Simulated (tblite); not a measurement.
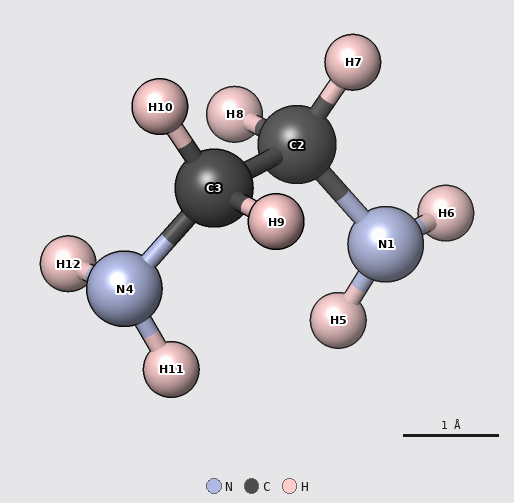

Figure 1. The structure (ball-and-stick view, seen at a tilt; atoms are numbered from 1 in the order of the input). Bond lengths as drawn: C–C 1.54 Å, C–H 1.09 to 1.11 Å, C–N 1.45 Å and H–N 1.01 to 1.02 Å.

**Run report: C₂H₈N₂, frequency calculation**

System: C₂H₈N₂.
Method: GFN2-xTB, R-SCC (tblite 0.8.0).

The geometry was optimised with GFN2-xTB.

## The program's output
```
E = -14.17028139 Eh, max gradient 2.25e-05 Eh/bohr
mode   frequency/cm^-1   IR/(km/mol)
   1         101.69          7.659
   2         236.66         42.143
   3         295.36         22.271
   4         348.99         41.113
   5         465.61         11.626
   6         840.94         10.419
   7         870.13         28.636
   8         899.67        100.019
   9         965.02        157.306
  10        1005.22         73.555
  11        1071.89         11.056
  12        1122.63         13.351
  13        1161.63         28.048
  14        1164.55          9.052
  15        1278.15         15.353
  16        1318.15          4.838
  17        1321.96         16.925
  18        1358.49          9.970
  19        1463.10          1.509
  20        1482.77          1.603
  21        1567.02         44.155
  22        1569.75          9.098
  23        2796.48        122.865
  24        2957.20         36.905
  25        2971.29         59.126
  26        2991.37         38.142
  27        3377.05         13.806
  28        3382.51         11.453
  29        3415.21         10.437
  30        3419.28         10.723
imaginary modes: 0, zero-point energy 0.107575 Eh = 2.9273 eV
```

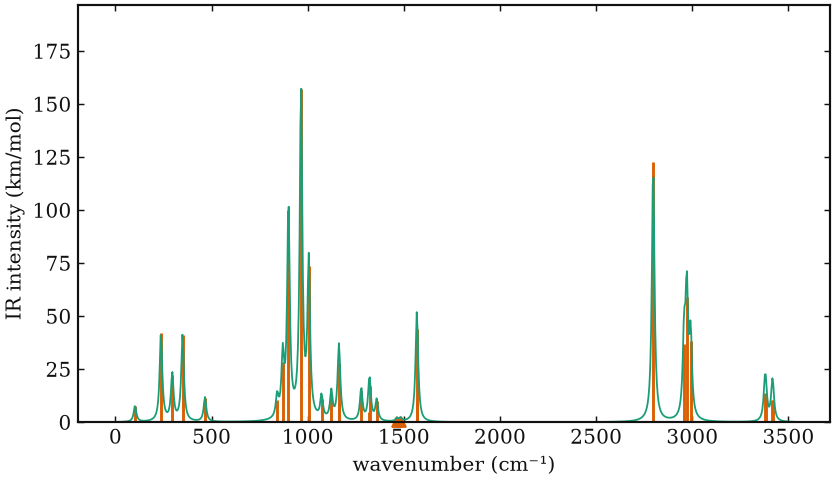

Figure 2. Harmonic infrared spectrum, unscaled: sticks (degenerate modes added up, dark ones marked on the axis) with a Lorentzian envelope of 16 cm⁻¹ full width, scaled to the tallest stick. 30 modes from 102 to 3419 cm⁻¹, none imaginary. The strongest line is at 965 cm⁻¹ (157 km/mol).

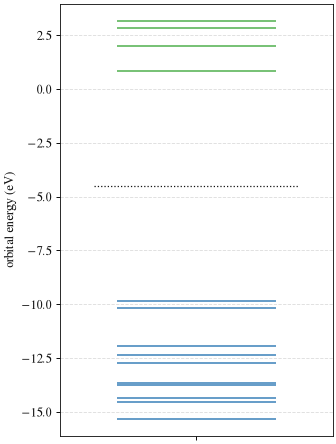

Figure 3. Orbital energies near the frontier; the dotted line parts filled from empty levels, and levels within 0.02 eV of each other stand side by side. Highest filled −9.86 eV, lowest empty 0.84 eV, 10.70 eV apart.

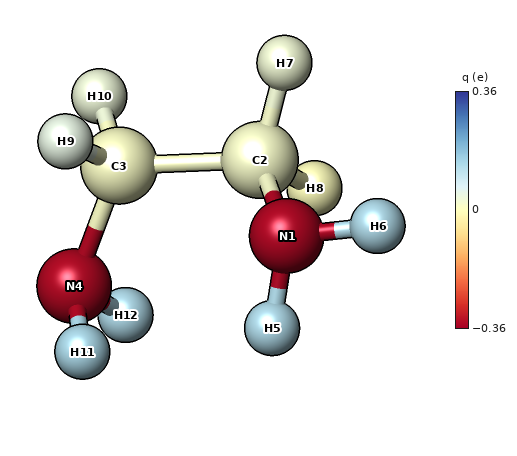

Figure 4. Mulliken charges, as the colour of each atom (ball-and-stick view, seen at a tilt; atoms are numbered from 1 in the order of the input). By element: N −0.34, C +0.01 to +0.02 and H 0.00 to +0.14 e.

This output came from the following input.

## The input (job.py)
```python
import json
import numpy as np
from tblite.interface import Calculator
from tblite.interface import symbols_to_numbers
from ase.data import atomic_masses

symbols = list(map(str, np.loadtxt("molecule.xyz", skiprows=2, usecols=0, dtype=str, ndmin=1)))
numbers = np.array(symbols_to_numbers(symbols))
positions = np.loadtxt("molecule.xyz", skiprows=2, usecols=(1, 2, 3), ndmin=2) / 0.5291772

xtb = Calculator("GFN2-xTB", numbers, positions, charge=0, uhf=0)
xtb.set("verbosity", 0)
xtb.set("accuracy", 0.01)
wfn = xtb.singlepoint()
h = 0.005  # bohr
n = positions.size
H, D = np.zeros((n, n)), np.zeros((n, 3))
for a in range(n):
    g, d = [], []
    for sign in (1, -1):
        x = positions.ravel().copy()
        x[a] += sign * h
        xtb.update(x.reshape(-1, 3))
        y = xtb.singlepoint()
        g.append(y.get('gradient').ravel())
        d.append(y.get('dipole'))
    H[a], D[a] = (g[0] - g[1]) / (2 * h), (d[0] - d[1]) / (2 * h)
mass = np.repeat(atomic_masses[numbers], 3)
H = (H + H.T) / 2 / np.sqrt(np.outer(mass, mass))
# project out translations and rotations
com = positions - atomic_masses[numbers] @ positions / atomic_masses[numbers].sum()
T = [np.tile(v, len(numbers)) for v in np.eye(3)] + [np.cross(com, v).ravel() for v in np.eye(3)]
U, sv, _ = np.linalg.svd((np.array(T) * np.sqrt(mass)).T)
Q = U[:, (sv > 1e-3 * sv.max()).sum():]
w, V = np.linalg.eigh(Q.T @ H @ Q)
freq = np.sign(w) * np.sqrt(np.abs(w)) * 5140.487
inten = (((Q @ V).T / np.sqrt(mass)) @ D) ** 2
inten = inten.sum(axis=1) * 974.88
print(f"E = {wfn.get('energy'):.8f} Eh, max gradient {np.abs(wfn.get('gradient')).max():.2e} Eh/bohr")
print("mode   frequency/cm^-1   IR/(km/mol)")
for i, (v, s) in enumerate(zip(freq, inten), 1):
    print(f"{i:4d} {v:14.2f} {s:14.3f}")
zpe = freq[freq > 0].sum() / 2 / 219474.63
print(f"imaginary modes: {(freq < -10).sum()}, zero-point energy {zpe:.6f} Eh = {zpe * 27.211386:.4f} eV")
out = {k: np.asarray(wfn.get(k)).tolist() for k in ("energy", "gradient", "charges", "dipole", "orbital-energies", "orbital-occupations")}
out.update(symbols=symbols, positions=(positions * 0.529177210903).tolist(), frequencies=freq.tolist(), intensities=inten.tolist(), zpe=zpe)
json.dump(out, open("results.json", "w"))
```

## File molecule.xyz
```
12
start geometry
N     -0.735100     1.200881    -0.684723
C     -0.334788     0.581162     0.569232
C      0.896939    -0.314879     0.356332
N      0.669995    -1.508863    -0.435551
H     -1.066154     0.498358    -1.338697
H     -1.492758     1.856812    -0.533281
H     -0.069482     1.381998     1.263681
H     -1.138459    -0.019469     1.034341
H      1.672767     0.270312    -0.140577
H      1.270235    -0.633197     1.333852
H      0.415550    -1.257350    -1.384502
H     -0.088744    -2.055764    -0.040108
```

Launch command:
```bash
python job.py
```

## Key numbers

| quantity | value |
| --- | --- |
| outcome | converged |
| total energy | −14.170281 hartree |
| basis functions | 24 |
| largest force | 0.002 eV/Å |
| HOMO | −9.86 eV |
| LUMO | 0.84 eV |
| zero-point energy | 0.107575 hartree |
| dipole moment | 2.42 D |
| wavenumbers, lowest and highest | 102 and 3419 cm⁻¹ |
| hardware | 1 thread of Arm Neoverse V1, 24 GiB of memory available, shared host |
| peak memory | 0.072 GiB |

The tblite run behind this (12 atoms in its input) took 0.34 s of wall time on one thread of Arm Neoverse V1. The machine was shared with other jobs.
